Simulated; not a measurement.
## Molecular dynamics of CH$_{6}$OSi (part 1 of 3)

System: CH$_{6}$OSi.
Method: RKS PBE-D4/def2-SVP.

It belongs to a series of runs on one base structure; here: dynamics from the highest image of the converged band. Figures and captions count atoms from 1; the log counts them from 0 in places.

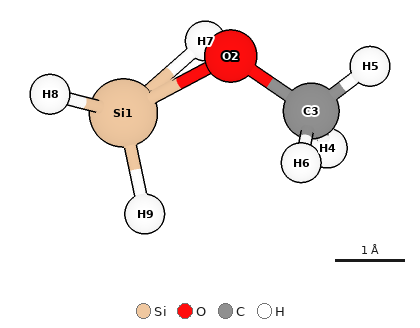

The structure as given in the input (ball-and-stick view, seen at a tilt; atoms are numbered from 1 in the order of the input). Bond lengths as drawn: C–H 1.11 Å, C–O 1.43 Å, H–Si 1.52 to 1.65 Å and O–Si 1.94 Å.

## Input file
```yaml
crystal:
  periodic: [false, false, false]
  atoms:
    - { symbol: Si, position_ang: [0.164451, 0.013042, -0.406116] }
    - { symbol: O, position_ang: [0.678918, 0.279503, 1.444063] }
    - { symbol: C, position_ang: [-0.04184, -0.454543, 2.434671] }
    - { symbol: H, position_ang: [-0.133859, -1.533392, 2.171908] }
    - { symbol: H, position_ang: [0.488996, -0.368109, 3.404656] }
    - { symbol: H, position_ang: [-1.066354, -0.034774, 2.534926] }
    - { symbol: H, position_ang: [1.357699, -0.450889, 0.631937] }
    - { symbol: H, position_ang: [-0.068735, 1.433077, -0.891948] }
    - { symbol: H, position_ang: [-1.249376, -0.527915, -0.245397] }
basis:
  gaussian: { orbitals: def2-SVP }
hamiltonian:
  xc: pbe
  dispersion: d4
md:
  timestep: 0.5
  n_steps: 200
  ensemble: nve
  temperature: 300.0
  initial_velocities: maxwell_boltzmann
  seed: 7951
```

Hardware: 1 thread of Arm Neoverse V1, 24 GiB of memory available, shared host.

Launch command:
```bash
dft run input.yaml --threads 1 --pin off --max-ram 2048MiB --backend cpu --events-out ev --progress --plain --runs-dir out
```

## Output
```
Engine: dft, aarch64-unknown-linux-gnu
Functional definition: PBE
  parameter kappa = 0.804
  parameter beta = 0.06672455060314922
  exchange = pbe_x(kappa = kappa, mu = beta*pi^2/3)
  correlation = pbe_c(beta = beta)
845 factors; their error is unknown
mean field evaluation 1: about -11038.5070 eV, gradient 4.8e1 eV
mean field evaluation 2: about -11001.8101 eV, gradient 1.3e2 eV
mean field evaluation 4: about -11043.7430 eV, gradient 1.2e1 eV
mean field evaluation 8: about -11044.0384 eV, gradient 1.8e-1 eV
mean field evaluation 16: about -11043.9876 eV, gradient 1.1e-4 eV
mean field -11043.98757826 eV, -405.8590576175 hartree, gradient 3.0e-5 eV, S^2 0.000000; 0 other end points of the search recorded, 0 dependent functions left out
the calculation of the forces begins
reference -11043.98761060 eV, -405.8590588060 hartree; 17, 17 occupied and 59, 59 virtual orbitals, 845 factors
md step     0: t =     0.00 fs  T =   300.0 K  F+E_penalty+E_count = -11044.12044718 eV  E_kin = 0.271446 eV  conserved = -11043.84900118 eV  (27 SCF iters)
these checks for a lower state are left out or cut short: starts, cluster_reference, orbital_swaps, neighbouring_geometries, increment
845 factors; their error is unknown
mean field -11043.98382175 eV, -405.8589195682 hartree, gradient 9.7e-6 eV, S^2 0.000000; 0 other end points of the search recorded, 0 dependent functions left out
the calculation of the forces begins
reference -11043.98385404 eV, -405.8589207550 hartree; 17, 17 occupied and 59, 59 virtual orbitals, 845 factors
md step     1: t =     0.50 fs  T =   295.7 K  F+E_penalty+E_count = -11044.11651307 eV  E_kin = 0.267573 eV  conserved = -11043.84893985 eV  (30 SCF iters)
[... from here on the SCF iterations and repeated set-up lines of each step are left out, up to the last step ...]
md step     2: t =     1.00 fs  T =   284.0 K  F+E_penalty+E_count = -11044.10571107 eV  E_kin = 0.256949 eV  conserved = -11043.84876188 eV  (30 SCF iters)
md step     3: t =     1.50 fs  T =   267.8 K  F+E_penalty+E_count = -11044.09084431 eV  E_kin = 0.242326 eV  conserved = -11043.84851853 eV  (31 SCF iters)
md step     4: t =     2.00 fs  T =   251.4 K  F+E_penalty+E_count = -11044.07572353 eV  E_kin = 0.227438 eV  conserved = -11043.84828552 eV  (31 SCF iters)
md step     5: t =     2.50 fs  T =   238.6 K  F+E_penalty+E_count = -11044.06400049 eV  E_kin = 0.215867 eV  conserved = -11043.84813352 eV  (32 SCF iters)
md step     6: t =     3.00 fs  T =   232.1 K  F+E_penalty+E_count = -11044.05808526 eV  E_kin = 0.209989 eV  conserved = -11043.84809645 eV  (32 SCF iters)
md step     7: t =     3.50 fs  T =   232.6 K  F+E_penalty+E_count = -11044.05861501 eV  E_kin = 0.210457 eV  conserved = -11043.84815848 eV  (31 SCF iters)
md step     8: t =     4.00 fs  T =   239.2 K  F+E_penalty+E_count = -11044.06468212 eV  E_kin = 0.216416 eV  conserved = -11043.84826637 eV  (31 SCF iters)
md step     9: t =     4.50 fs  T =   250.1 K  F+E_penalty+E_count = -11044.07464010 eV  E_kin = 0.226282 eV  conserved = -11043.84835844 eV  (31 SCF iters)
md step    10: t =     5.00 fs  T =   263.8 K  F+E_penalty+E_count = -11044.08705545 eV  E_kin = 0.238665 eV  conserved = -11043.84839073 eV  (29 SCF iters)
md step    11: t =     5.50 fs  T =   279.7 K  F+E_penalty+E_count = -11044.10141223 eV  E_kin = 0.253066 eV  conserved = -11043.84834657 eV  (29 SCF iters)
md step    12: t =     6.00 fs  T =   298.6 K  F+E_penalty+E_count = -11044.11840369 eV  E_kin = 0.270171 eV  conserved = -11043.84823292 eV  (29 SCF iters)
md step    13: t =     6.50 fs  T =   322.5 K  F+E_penalty+E_count = -11044.13984929 eV  E_kin = 0.291777 eV  conserved = -11043.84807194 eV  (29 SCF iters)
md step    14: t =     7.00 fs  T =   354.2 K  F+E_penalty+E_count = -11044.16835640 eV  E_kin = 0.320462 eV  conserved = -11043.84789480 eV  (29 SCF iters)
md step    15: t =     7.50 fs  T =   396.9 K  F+E_penalty+E_count = -11044.20682839 eV  E_kin = 0.359092 eV  conserved = -11043.84773682 eV  (29 SCF iters)
md step    16: t =     8.00 fs  T =   453.4 K  F+E_penalty+E_count = -11044.25790083 eV  E_kin = 0.410268 eV  conserved = -11043.84763306 eV  (30 SCF iters)
md step    17: t =     8.50 fs  T =   525.8 K  F+E_penalty+E_count = -11044.32339839 eV  E_kin = 0.475790 eV  conserved = -11043.84760837 eV  (29 SCF iters, 3 dispersion substeps)
md step    18: t =     9.00 fs  T =   614.8 K  F+E_penalty+E_count = -11044.40395344 eV  E_kin = 0.556284 eV  conserved = -11043.84766937 eV  (27 SCF iters, 3 dispersion substeps)
md step    19: t =     9.50 fs  T =   719.6 K  F+E_penalty+E_count = -11044.49892029 eV  E_kin = 0.651121 eV  conserved = -11043.84779917 eV  (27 SCF iters, 3 dispersion substeps)
md step    20: t =    10.00 fs  T =   838.5 K  F+E_penalty+E_count = -11044.60664643 eV  E_kin = 0.758682 eV  conserved = -11043.84796444 eV  (27 SCF iters, 3 dispersion substeps)
md step    21: t =    10.50 fs  T =   969.1 K  F+E_penalty+E_count = -11044.72501664 eV  E_kin = 0.876890 eV  conserved = -11043.84812712 eV  (27 SCF iters, 3 dispersion substeps)
md step    22: t =    11.00 fs  T =  1109.4 K  F+E_penalty+E_count = -11044.85207368 eV  E_kin = 1.003814 eV  conserved = -11043.84825968 eV  (28 SCF iters, 3 dispersion substeps)
md step    23: t =    11.50 fs  T =  1257.8 K  F+E_penalty+E_count = -11044.98646416 eV  E_kin = 1.138103 eV  conserved = -11043.84836082 eV  (27 SCF iters, 3 dispersion substeps)
md step    24: t =    12.00 fs  T =  1413.6 K  F+E_penalty+E_count = -11045.12748482 eV  E_kin = 1.279024 eV  conserved = -11043.84846039 eV  (27 SCF iters, 3 dispersion substeps)
md step    25: t =    12.50 fs  T =  1576.0 K  F+E_penalty+E_count = -11045.27464610 eV  E_kin = 1.426037 eV  conserved = -11043.84860887 eV  (27 SCF iters, 3 dispersion substeps)
md step    26: t =    13.00 fs  T =  1744.0 K  F+E_penalty+E_count = -11045.42687917 eV  E_kin = 1.578021 eV  conserved = -11043.84885776 eV  (27 SCF iters, 3 dispersion substeps)
md step    27: t =    13.50 fs  T =  1914.7 K  F+E_penalty+E_count = -11045.58169658 eV  E_kin = 1.732465 eV  conserved = -11043.84923118 eV  (27 SCF iters, 3 dispersion substeps)
md step    28: t =    14.00 fs  T =  2083.3 K  F+E_penalty+E_count = -11045.73472442 eV  E_kin = 1.885014 eV  conserved = -11043.84971091 eV  (27 SCF iters, 3 dispersion substeps)
md step    29: t =    14.50 fs  T =  2243.1 K  F+E_penalty+E_count = -11045.87987347 eV  E_kin = 2.029633 eV  conserved = -11043.85024043 eV  (26 SCF iters, 3 dispersion substeps)
md step    30: t =    15.00 fs  T =  2386.5 K  F+E_penalty+E_count = -11046.01013810 eV  E_kin = 2.159397 eV  conserved = -11043.85074154 eV  (26 SCF iters, 3 dispersion substeps)
md step    31: t =    15.50 fs  T =  2506.2 K  F+E_penalty+E_count = -11046.11876233 eV  E_kin = 2.267622 eV  conserved = -11043.85114005 eV  (26 SCF iters, 3 dispersion substeps)
md step    32: t =    16.00 fs  T =  2596.1 K  F+E_penalty+E_count = -11046.20037511 eV  E_kin = 2.348988 eV  conserved = -11043.85138714 eV  (27 SCF iters, 3 dispersion substeps)
md step    33: t =    16.50 fs  T =  2652.8 K  F+E_penalty+E_count = -11046.25176738 eV  E_kin = 2.400299 eV  conserved = -11043.85146808 eV  (28 SCF iters, 3 dispersion substeps)
md step    34: t =    17.00 fs  T =  2675.4 K  F+E_penalty+E_count = -11046.27218348 eV  E_kin = 2.420794 eV  conserved = -11043.85138969 eV  (28 SCF iters, 3 dispersion substeps)
md step    35: t =    17.50 fs  T =  2665.8 K  F+E_penalty+E_count = -11046.26322762 eV  E_kin = 2.412052 eV  conserved = -11043.85117567 eV  (28 SCF iters, 3 dispersion substeps)
md step    36: t =    18.00 fs  T =  2627.8 K  F+E_penalty+E_count = -11046.22850365 eV  E_kin = 2.377645 eV  conserved = -11043.85085847 eV  (27 SCF iters, 3 dispersion substeps)
md step    37: t =    18.50 fs  T =  2566.9 K  F+E_penalty+E_count = -11046.17307060 eV  E_kin = 2.322588 eV  conserved = -11043.85048268 eV  (28 SCF iters, 3 dispersion substeps)
md step    38: t =    19.00 fs  T =  2489.6 K  F+E_penalty+E_count = -11046.10272431 eV  E_kin = 2.252620 eV  conserved = -11043.85010426 eV  (27 SCF iters, 3 dispersion substeps)
md step    39: t =    19.50 fs  T =  2402.0 K  F+E_penalty+E_count = -11046.02313921 eV  E_kin = 2.173355 eV  conserved = -11043.84978378 eV  (29 SCF iters, 3 dispersion substeps)
md step    40: t =    20.00 fs  T =  2309.2 K  F+E_penalty+E_count = -11045.93896571 eV  E_kin = 2.089395 eV  conserved = -11043.84957103 eV  (29 SCF iters, 3 dispersion substeps)
md step    41: t =    20.50 fs  T =  2214.4 K  F+E_penalty+E_count = -11045.85311517 eV  E_kin = 2.003632 eV  conserved = -11043.84948298 eV  (29 SCF iters, 3 dispersion substeps)
md step    42: t =    21.00 fs  T =  2118.7 K  F+E_penalty+E_count = -11045.76655491 eV  E_kin = 1.917062 eV  conserved = -11043.84949281 eV  (29 SCF iters, 3 dispersion substeps)
md step    43: t =    21.50 fs  T =  2021.6 K  F+E_penalty+E_count = -11045.67876288 eV  E_kin = 1.829221 eV  conserved = -11043.84954176 eV  (29 SCF iters, 3 dispersion substeps)
md step    44: t =    22.00 fs  T =  1922.1 K  F+E_penalty+E_count = -11045.58867120 eV  E_kin = 1.739112 eV  conserved = -11043.84955902 eV  (29 SCF iters, 3 dispersion substeps)
md step    45: t =    22.50 fs  T =  1819.4 K  F+E_penalty+E_count = -11045.49574531 eV  E_kin = 1.646253 eV  conserved = -11043.84949255 eV  (29 SCF iters, 3 dispersion substeps)
md step    46: t =    23.00 fs  T =  1714.6 K  F+E_penalty+E_count = -11045.40077366 eV  E_kin = 1.551445 eV  conserved = -11043.84932856 eV  (29 SCF iters, 3 dispersion substeps)
md step    47: t =    23.50 fs  T =  1610.2 K  F+E_penalty+E_count = -11045.30606506 eV  E_kin = 1.456967 eV  conserved = -11043.84909822 eV  (29 SCF iters, 3 dispersion substeps)
md step    48: t =    24.00 fs  T =  1509.8 K  F+E_penalty+E_count = -11045.21496578 eV  E_kin = 1.366102 eV  conserved = -11043.84886348 eV  (29 SCF iters, 3 dispersion substeps)
md step    49: t =    24.50 fs  T =  1417.1 K  F+E_penalty+E_count = -11045.13090848 eV  E_kin = 1.282222 eV  conserved = -11043.84868643 eV  (28 SCF iters, 3 dispersion substeps)
md step    50: t =    25.00 fs  T =  1334.9 K  F+E_penalty+E_count = -11045.05645620 eV  E_kin = 1.207858 eV  conserved = -11043.84859803 eV  (28 SCF iters, 3 dispersion substeps)
md step    51: t =    25.50 fs  T =  1264.6 K  F+E_penalty+E_count = -11044.99282844 eV  E_kin = 1.144244 eV  conserved = -11043.84858436 eV  (28 SCF iters, 3 dispersion substeps)
md step    52: t =    26.00 fs  T =  1206.3 K  F+E_penalty+E_count = -11044.94012855 eV  E_kin = 1.091529 eV  conserved = -11043.84859981 eV  (29 SCF iters, 3 dispersion substeps)
md step    53: t =    26.50 fs  T =  1159.9 K  F+E_penalty+E_count = -11044.89808408 eV  E_kin = 1.049484 eV  conserved = -11043.84860007 eV  (29 SCF iters, 3 dispersion substeps)
md step    54: t =    27.00 fs  T =  1125.3 K  F+E_penalty+E_count = -11044.86679996 eV  E_kin = 1.018231 eV  conserved = -11043.84856909 eV  (28 SCF iters, 3 dispersion substeps)
md step    55: t =    27.50 fs  T =  1103.5 K  F+E_penalty+E_count = -11044.84700153 eV  E_kin = 0.998475 eV  conserved = -11043.84852664 eV  (28 SCF iters, 3 dispersion substeps)
md step    56: t =    28.00 fs  T =  1095.4 K  F+E_penalty+E_count = -11044.83960712 eV  E_kin = 0.991095 eV  conserved = -11043.84851190 eV  (28 SCF iters, 3 dispersion substeps)
md step    57: t =    28.50 fs  T =  1101.3 K  F+E_penalty+E_count = -11044.84502958 eV  E_kin = 0.996466 eV  conserved = -11043.84856317 eV  (27 SCF iters, 3 dispersion substeps)
md step    58: t =    29.00 fs  T =  1120.6 K  F+E_penalty+E_count = -11044.86265680 eV  E_kin = 1.013948 eV  conserved = -11043.84870847 eV  (29 SCF iters, 3 dispersion substeps)
md step    59: t =    29.50 fs  T =  1151.1 K  F+E_penalty+E_count = -11044.89055183 eV  E_kin = 1.041583 eV  conserved = -11043.84896840 eV  (29 SCF iters, 3 dispersion substeps)
md step    60: t =    30.00 fs  T =  1189.0 K  F+E_penalty+E_count = -11044.92522910 eV  E_kin = 1.075876 eV  conserved = -11043.84935338 eV  (29 SCF iters, 3 dispersion substeps)
md step    61: t =    30.50 fs  T =  1228.6 K  F+E_penalty+E_count = -11044.96153092 eV  E_kin = 1.111678 eV  conserved = -11043.84985245 eV  (29 SCF iters, 3 dispersion substeps)
md step    62: t =    31.00 fs  T =  1262.6 K  F+E_penalty+E_count = -11044.99283426 eV  E_kin = 1.142429 eV  conserved = -11043.85040565 eV  (29 SCF iters, 3 dispersion substeps)
md step    63: t =    31.50 fs  T =  1283.2 K  F+E_penalty+E_count = -11045.01197095 eV  E_kin = 1.161083 eV  conserved = -11043.85088762 eV  (29 SCF iters, 3 dispersion substeps)
md step    64: t =    32.00 fs  T =  1284.2 K  F+E_penalty+E_count = -11045.01311118 eV  E_kin = 1.161992 eV  conserved = -11043.85111940 eV  (28 SCF iters, 3 dispersion substeps)
md step    65: t =    32.50 fs  T =  1263.7 K  F+E_penalty+E_count = -11044.99439180 eV  E_kin = 1.143466 eV  conserved = -11043.85092608 eV  (27 SCF iters, 3 dispersion substeps)
md step    66: t =    33.00 fs  T =  1226.8 K  F+E_penalty+E_count = -11044.96032121 eV  E_kin = 1.110067 eV  conserved = -11043.85025422 eV  (28 SCF iters, 3 dispersion substeps)
md step    67: t =    33.50 fs  T =  1185.9 K  F+E_penalty+E_count = -11044.92230468 eV  E_kin = 1.073032 eV  conserved = -11043.84927270 eV  (29 SCF iters, 3 dispersion substeps)
md step    68: t =    34.00 fs  T =  1157.7 K  F+E_penalty+E_count = -11044.89590169 eV  E_kin = 1.047536 eV  conserved = -11043.84836549 eV  (28 SCF iters, 3 dispersion substeps)
md step    69: t =    34.50 fs  T =  1157.2 K  F+E_penalty+E_count = -11044.89505966 eV  E_kin = 1.047103 eV  conserved = -11043.84795699 eV  (28 SCF iters, 3 dispersion substeps)
md step    70: t =    35.00 fs  T =  1191.0 K  F+E_penalty+E_count = -11044.92591490 eV  E_kin = 1.077656 eV  conserved = -11043.84825879 eV  (28 SCF iters, 3 dispersion substeps)
md step    71: t =    35.50 fs  T =  1254.0 K  F+E_penalty+E_count = -11044.98377883 eV  E_kin = 1.134646 eV  conserved = -11043.84913245 eV  (29 SCF iters, 3 dispersion substeps)
md step    72: t =    36.00 fs  T =  1331.8 K  F+E_penalty+E_count = -11045.05520448 eV  E_kin = 1.205017 eV  conserved = -11043.85018782 eV  (28 SCF iters, 3 dispersion substeps)
md step    73: t =    36.50 fs  T =  1406.6 K  F+E_penalty+E_count = -11045.12371547 eV  E_kin = 1.272687 eV  conserved = -11043.85102864 eV  (28 SCF iters, 3 dispersion substeps)
md step    74: t =    37.00 fs  T =  1463.6 K  F+E_penalty+E_count = -11045.17573527 eV  E_kin = 1.324296 eV  conserved = -11043.85143917 eV  (28 SCF iters, 3 dispersion substeps)
md step    75: t =    37.50 fs  T =  1494.8 K  F+E_penalty+E_count = -11045.20398027 eV  E_kin = 1.352566 eV  conserved = -11043.85141457 eV  (28 SCF iters, 3 dispersion substeps)
md step    76: t =    38.00 fs  T =  1499.4 K  F+E_penalty+E_count = -11045.20774827 eV  E_kin = 1.356663 eV  conserved = -11043.85108481 eV  (28 SCF iters, 3 dispersion substeps)
md step    77: t =    38.50 fs  T =  1481.5 K  F+E_penalty+E_count = -11045.19113682 eV  E_kin = 1.340519 eV  conserved = -11043.85061788 eV  (26 SCF iters, 3 dispersion substeps)
md step    78: t =    39.00 fs  T =  1448.3 K  F+E_penalty+E_count = -11045.16062158 eV  E_kin = 1.310472 eV  conserved = -11043.85014955 eV  (28 SCF iters, 3 dispersion substeps)
md step    79: t =    39.50 fs  T =  1407.2 K  F+E_penalty+E_count = -11045.12301529 eV  E_kin = 1.273252 eV  conserved = -11043.84976326 eV  (29 SCF iters, 3 dispersion substeps)
md step    80: t =    40.00 fs  T =  1364.5 K  F+E_penalty+E_count = -11045.08416140 eV  E_kin = 1.234667 eV  conserved = -11043.84949446 eV  (28 SCF iters, 3 dispersion substeps)
md step    81: t =    40.50 fs  T =  1325.1 K  F+E_penalty+E_count = -11045.04831201 eV  E_kin = 1.198968 eV  conserved = -11043.84934417 eV  (28 SCF iters, 3 dispersion substeps)
md step    82: t =    41.00 fs  T =  1291.7 K  F+E_penalty+E_count = -11045.01800047 eV  E_kin = 1.168713 eV  conserved = -11043.84928752 eV  (29 SCF iters, 3 dispersion substeps)
md step    83: t =    41.50 fs  T =  1265.5 K  F+E_penalty+E_count = -11044.99431758 eV  E_kin = 1.145045 eV  conserved = -11043.84927242 eV  (28 SCF iters, 3 dispersion substeps)
md step    84: t =    42.00 fs  T =  1247.2 K  F+E_penalty+E_count = -11044.97772712 eV  E_kin = 1.128497 eV  conserved = -11043.84922986 eV  (28 SCF iters, 3 dispersion substeps)
md step    85: t =    42.50 fs  T =  1238.0 K  F+E_penalty+E_count = -11044.96929881 eV  E_kin = 1.120211 eV  conserved = -11043.84908817 eV  (28 SCF iters, 3 dispersion substeps)
md step    86: t =    43.00 fs  T =  1241.1 K  F+E_penalty+E_count = -11044.97179170 eV  E_kin = 1.122986 eV  conserved = -11043.84880529 eV  (29 SCF iters, 3 dispersion substeps)
md step    87: t =    43.50 fs  T =  1261.8 K  F+E_penalty+E_count = -11044.99011224 eV  E_kin = 1.141715 eV  conserved = -11043.84839679 eV  (29 SCF iters, 3 dispersion substeps)
md step    88: t =    44.00 fs  T =  1307.3 K  F+E_penalty+E_count = -11045.03087375 eV  E_kin = 1.182912 eV  conserved = -11043.84796172 eV  (28 SCF iters, 3 dispersion substeps)
```

Run time: the PBE-D4/def2-SVP dynamics run behind this (9 atoms in its input) needed 6.1 min (wall time) on one thread of Arm Neoverse V1. The machine was shared with other jobs. The program was a development build.
